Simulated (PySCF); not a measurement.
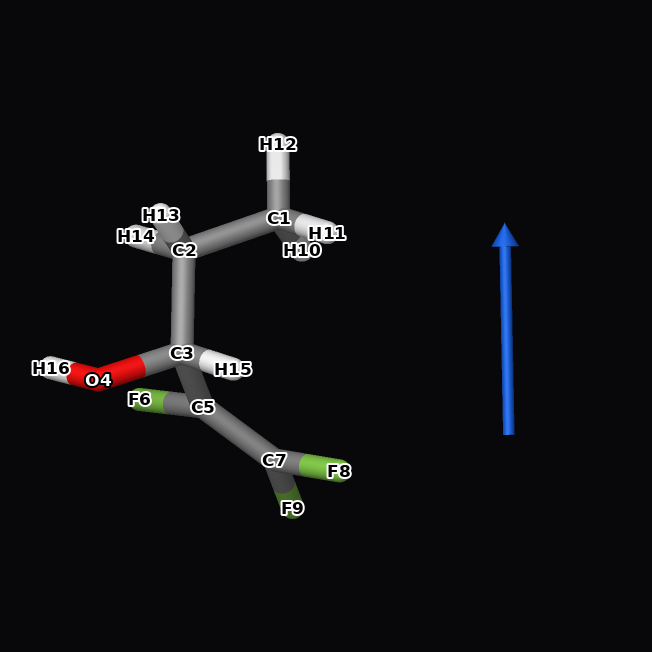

The arrow beside the molecule shows the direction of the dipole moment, from the negative to the positive end (its length means nothing). Geometry: an end point of a reaction path computed with GFN2-xTB. Properties computed with PBE0/pcSseg-1, gas phase (PySCF 2.14.0).

How large is the dipole moment?

Answer. 1.81 D; it points from the side of F9 to the side of H12 (the outermost atoms at the two ends).

Run time: the PBE0/pcSseg-1 NMR shielding run behind this (16 atoms in its input) needed 23 s on one thread of Intel Xeon Platinum 8581C, with a peak memory of 0.84 GiB. The host was shared with other jobs, which can slow a run.
